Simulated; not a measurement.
A series of calculations on CH5ClSi and related structures

**1. Relaxation**

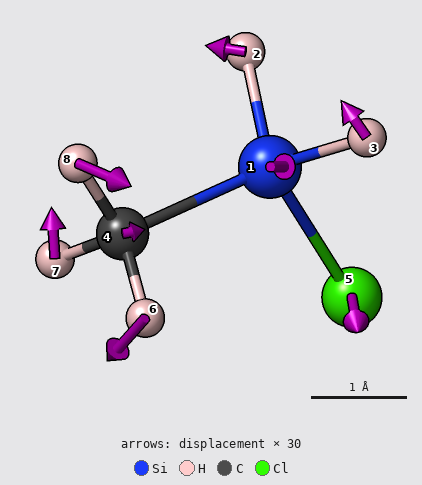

This is a relaxation of CH5ClSi. The starting structure is drawn; purple arrows show the displacements, magnified 30 times. The two geometries are superimposed by the best rigid fit.

Style: ball-and-stick. Shown at a tilt.

It is one of the separated products of a reaction.

Level of theory: RKS PBE0-D4/def2-TZVP. Set-up: force threshold 0.005 eV/Å; at most 200 steps.

> Describe the change and its energy.

The energy falls by 0.007 eV in 5 geometry steps. The largest force component goes from 0.38 to 0.0015 eV/Å. H6 moves most after the best rigid fit: 0.028 Å. By element the largest moves are H 0.028 Å, Cl 0.026 Å, Si 0.018 Å, C 0.009 Å. Among the contacts that change: Si1–Cl5 2.080 → 2.062 Å, Si1–C4 1.851 → 1.857 Å.

**2. Relaxation**

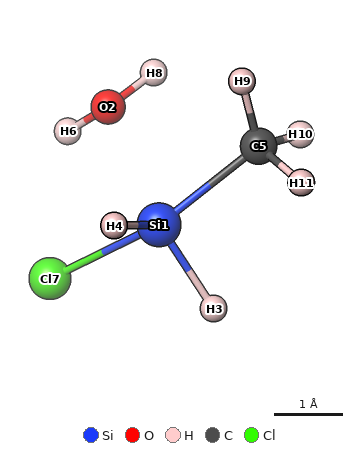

Starting structure of CH7ClOSi (started from a transition state, displaced along its imaginary mode). The picture is a ball-and-stick view, seen at a tilt.

These are results of RKS PBE0-D4/def2-TZVP, not measurements.

Input file:
```yaml
crystal:
  periodic: [false, false, false]
  atoms:
    - {symbol: Si, position_ang: [-0.386019, 0.407258, -0.670875]}
    - {symbol: O, position_ang: [1.252109, 0.742978, 0.653411]}
    - {symbol: H, position_ang: [-0.755194, -0.369840, -1.922505]}
    - {symbol: H, position_ang: [-1.387206, 1.425069, -0.266502]}
    - {symbol: C, position_ang: [-0.699324, -1.010683, 0.573745]}
    - {symbol: H, position_ang: [1.916241, 1.152124, 0.073103]}
    - {symbol: Cl, position_ang: [0.888525, 1.680492, -1.861391]}
    - {symbol: H, position_ang: [1.618286, -0.067648, 1.013301]}
    - {symbol: H, position_ang: [-0.721792, -0.711418, 1.626259]}
    - {symbol: H, position_ang: [-0.026851, -1.868923, 0.467323]}
    - {symbol: H, position_ang: [-1.698675, -1.379209, 0.314232]}
basis:
  gaussian: {orbitals: def2-TZVP}
hamiltonian: {xc: pbe0, dispersion: d4}
relax: {f_tol: 0.005, max_steps: 200}
```

Run as
```bash
dft run in.yaml --threads 4 --pin off --events-out ev --progress --plain --max-ram 9574MiB
```

**Predict the outcome.**

After 51 accepted moves (63 points after the start) the energy has fallen by 1.013 eV. Largest force component: 0.8 eV/Å at the start, 0.0047 eV/Å at the end. The line search rejected the trial steps at points 9, 15, 17, 21, 24, 27, 34, 36 and more of the run, counted from 0. H8 moves most after the best rigid fit: 1.95 Å. By element the largest moves are H 1.95 Å, Cl 1.19 Å, O 0.89 Å, Si 0.52 Å, C 0.42 Å. Some distances before and after: Si1–O2 2.133 → 3.495 Å, Si1–Cl7 2.159 → 2.080 Å, Si1–C5 1.913 → 1.851 Å, Si1–H3 1.519 → 1.484 Å. Bond angles that change, for instance: C5–Si1–Cl7 153.2° → 110.0°, H3–Si1–Cl7 89.5° → 105.5°, H3–Si1–C5 96.7° → 112.4°. Cost: 2.9 min on 4 threads of Arm Neoverse V1, on a shared host.

Step by step:

```json
{"step": "0", "E − E(0), eV": "0.0000", "largest force component, eV/Å": "0.7984", "note": ""}
{"step": "1", "E − E(0), eV": "-0.0774", "largest force component, eV/Å": "0.4506", "note": ""}
{"step": "2", "E − E(0), eV": "-0.1899", "largest force component, eV/Å": "0.6816", "note": ""}
{"step": "3", "E − E(0), eV": "-0.3558", "largest force component, eV/Å": "0.6972", "note": ""}
{"step": "4", "E − E(0), eV": "-0.5677", "largest force component, eV/Å": "0.8111", "note": ""}
{"step": "5", "E − E(0), eV": "-0.7486", "largest force component, eV/Å": "1.0335", "note": ""}
{"step": "6", "E − E(0), eV": "-0.8423", "largest force component, eV/Å": "1.1190", "note": ""}
{"step": "7", "E − E(0), eV": "-0.8979", "largest force component, eV/Å": "0.4654", "note": ""}
{"step": "8", "E − E(0), eV": "-0.9318", "largest force component, eV/Å": "0.2518", "note": ""}
{"step": "9", "E − E(0), eV": "-0.8309", "largest force component, eV/Å": "2.2503", "note": "rejected"}
{"step": "10", "E − E(0), eV": "-0.9629", "largest force component, eV/Å": "0.1439", "note": ""}
{"step": "13", "E − E(0), eV": "-0.9933", "largest force component, eV/Å": "0.2163", "note": ""}
{"step": "16", "E − E(0), eV": "-0.9975", "largest force component, eV/Å": "0.0427", "note": ""}
{"step": "18", "E − E(0), eV": "-0.9980", "largest force component, eV/Å": "0.0195", "note": ""}
{"step": "21", "E − E(0), eV": "-0.9960", "largest force component, eV/Å": "0.5665", "note": "rejected"}
{"step": "24", "E − E(0), eV": "-0.9974", "largest force component, eV/Å": "0.5059", "note": "rejected"}
{"step": "27", "E − E(0), eV": "-1.0002", "largest force component, eV/Å": "0.1948", "note": "rejected"}
{"step": "30", "E − E(0), eV": "-1.0009", "largest force component, eV/Å": "0.1323", "note": ""}
{"step": "32", "E − E(0), eV": "-1.0012", "largest force component, eV/Å": "0.1797", "note": ""}
{"step": "35", "E − E(0), eV": "-1.0027", "largest force component, eV/Å": "0.0089", "note": ""}
{"step": "38", "E − E(0), eV": "-1.0036", "largest force component, eV/Å": "0.1529", "note": ""}
{"step": "41", "E − E(0), eV": "-1.0057", "largest force component, eV/Å": "0.0857", "note": ""}
{"step": "43", "E − E(0), eV": "-1.0067", "largest force component, eV/Å": "0.0384", "note": ""}
{"step": "46", "E − E(0), eV": "-1.0080", "largest force component, eV/Å": "0.1405", "note": ""}
{"step": "49", "E − E(0), eV": "-1.0006", "largest force component, eV/Å": "0.8980", "note": "rejected"}
{"step": "52", "E − E(0), eV": "-1.0113", "largest force component, eV/Å": "0.0091", "note": ""}
{"step": "55", "E − E(0), eV": "-1.0121", "largest force component, eV/Å": "0.0769", "note": ""}
{"step": "57", "E − E(0), eV": "-1.0125", "largest force component, eV/Å": "0.1033", "note": ""}
{"step": "60", "E − E(0), eV": "-1.0130", "largest force component, eV/Å": "0.0683", "note": ""}
{"step": "63", "E − E(0), eV": "-1.0132", "largest force component, eV/Å": "0.0047", "note": ""}
```

Final geometry:

```xyz
11

Si   -0.7859    0.2304   -0.9502
O     1.7172    0.8419    1.4109
H    -1.7427    0.0117   -2.0629
H    -1.1136    1.5011   -0.2617
C    -0.7126   -1.2104    0.2098
H     1.9567    0.8557    0.4783
Cl    1.0655    0.5073   -1.8565
H     1.7266    1.7612    1.6860
H     0.0026   -1.0031    1.0081
H    -0.4151   -2.1201   -0.3154
H    -1.6987   -1.3755    0.6536
```

After the run, drawn alike:

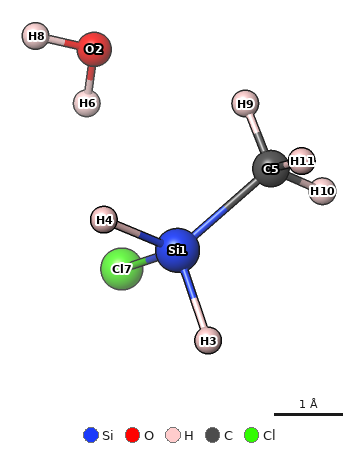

**3. Reaction**

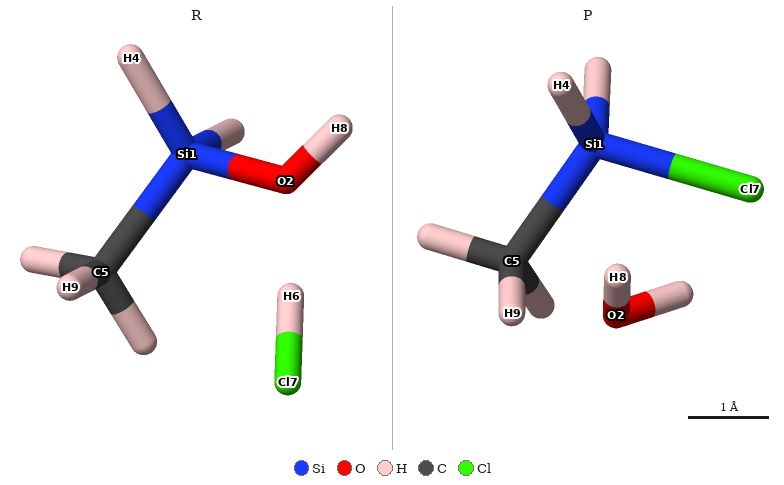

Reactant (R) and product (P) of one elementary step of CH7ClOSi. The picture is a stick view, seen at a tilt.

Stationary points at PBE0-D4/def2-TZVP, single-point energies with CCSD(T)/CBS (def2-TZVPP where no basis is named). The energies are electronic, without zero-point or thermal terms, and both ends are the minima reached downhill from the saddle, with any fragments still in contact. CCSD(T)/CBS stands for a frozen-core estimate: MP2 correlation extrapolated from def2-TZVPP and def2-QZVPP, CCSD(T) minus MP2 from the smaller set.

R:
```xyz
11

Si   -0.8060    0.1764   -0.6983
O     0.6590    0.9693   -0.8011
H    -1.0812   -0.5146   -1.9878
H    -1.8895    1.1710   -0.4683
C    -0.6520   -1.0165    0.7077
H     1.9824    0.7804    0.4020
Cl    2.8872    0.5910    1.3208
H     0.7676    1.6415   -1.4755
H    -0.4352   -0.4932    1.6416
H     0.1523   -1.7325    0.5251
H    -1.5845   -1.5727    0.8339
```

P:
```xyz
11

Si   -0.7887    0.2248   -0.9493
O     1.7320    0.8451    1.3907
H    -1.7531   -0.0002   -2.0540
H    -1.1012    1.5076   -0.2764
C    -0.7225   -1.2008    0.2298
H     1.9669    0.8441    0.4568
Cl    1.0605    0.4724   -1.8686
H     1.7513    1.7679    1.6533
H    -0.0013   -0.9894    1.0216
H    -0.4360   -2.1203   -0.2846
H    -1.7077   -1.3509    0.6808
```

Question: What is the transition state like, and how high is the barrier?

Answer: Counted by bonded pieces, R holds CH₆OSi + HCl and P holds CH₅ClSi + H₂O. From R over the saddle to P, bonds form: Si1–Cl7 (4.23 → 2.38 → 2.08 Å), O2–H6 (1.80 → 0.99 → 0.96 Å). Bonds break: Si1–O2 (1.67 → 1.93 → 3.49 Å), H6–Cl7 (1.30 → 2.00 → 2.52 Å). The saddle has one imaginary mode, 156i cm⁻¹. With CCSD(T)/CBS the barrier is 25.9 kcal/mol from R and 26.5 kcal/mol from P, and P lies 0.7 kcal/mol below R.

Saddle geometry:

```xyz
11

Si   -0.3483    0.3558   -0.5654
O     1.2207    0.6752    0.5059
H    -0.4639   -0.3758   -1.8512
H    -1.3366    1.4105   -0.2671
C    -0.7796   -1.0454    0.6353
H     1.7766    1.2156   -0.1155
Cl    0.9619    1.9063   -1.8058
H     1.6740   -0.0928    0.8737
H    -0.8189   -0.7371    1.6838
H    -0.1095   -1.9082    0.5487
H    -1.7764   -1.4039    0.3576
```

The saddle point in the same view, with dashed sticks for the bonds that form or break:

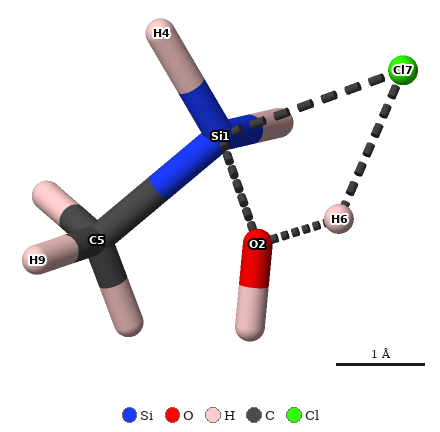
